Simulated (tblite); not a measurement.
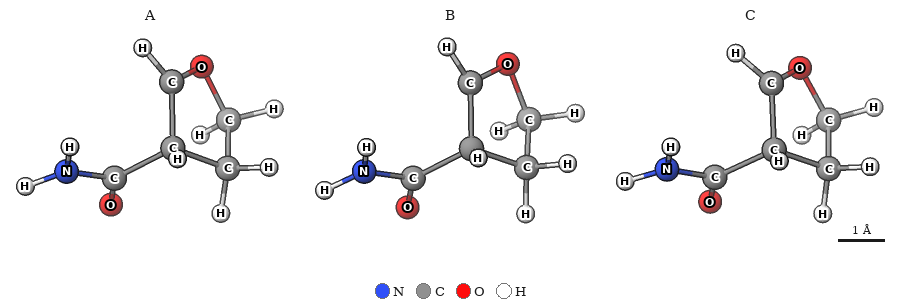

3 geometries from one relaxation of C₅H₈NO₂ (multiplicity 2), in shuffled order. The picture is a ball-and-stick view, seen at a tilt.

Level of theory: tblite 0.8.0, GFN2-xTB geometry optimisation, gas phase. 

Order the frames from highest to lowest energy.

B, A, C. They are steps 0, 17, 46, at +15.4 kJ/mol, +2.21 kJ/mol relative to the last. The atom that moves furthest after the best rigid fit is an H atom (0.31 Å). Largest moves by element: H 0.31 Å, O 0.20 Å, C 0.10 Å, N 0.08 Å. Near-neighbour distances that change, for instance: C–N 1.382 → 1.356 Å, C–C 1.509 → 1.532 Å, C–O 1.382 → 1.362 Å, C–O 1.437 → 1.419 Å. Bond angles that change, for instance: C–O–C 104.0° → 108.9°, C–C–H 115.7° → 111.7°, C–C–H 129.9° → 126.0°. After 46 geometry steps the energy has fallen by 15.4 kJ/mol. The run took 0.25 s on 1 thread of Arm Neoverse V1 (shared host).
